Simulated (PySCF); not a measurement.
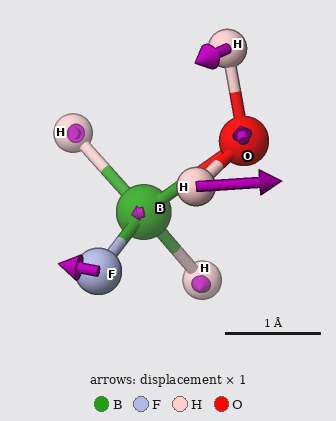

This is a relaxation of BH4OF (started from a transition state, displaced along its imaginary mode). The starting structure is drawn; purple arrows show the displacements, at their true length. The two geometries are superimposed by the best rigid fit.

Style: ball-and-stick. Shown from a free direction.

The calculation used RKS PBE0-D4/def2-TZVP, density fitting (PySCF 2.14.0). 

What happened in the run?

Answer. An H atom moves most after the best rigid fit: 0.92 Å. Largest moves by element: H 0.92 Å, F 0.46 Å, O 0.23 Å, B 0.14 Å. Among the contacts that change: H–O 0.864 → 0.966 Å, B–O 1.625 → 1.716 Å, H–O 0.988 → 0.966 Å, B–H 1.215 → 1.207 Å. Among the angles between lasting bonds that change: B–O–H 74.0° → 107.8°, F–B–O 86.4° → 102.2°, H–O–H 115.7° → 106.9°. Groups turn about B–O by about 60°. Over 37 geometry steps the energy falls by 1.245 eV.

The PBE0-D4/def2-TZVP run behind this (7 atoms in its input) took 6.1 min on 4 threads of Intel Xeon at 2.5 GHz. The host was shared with other jobs, which can slow a run.
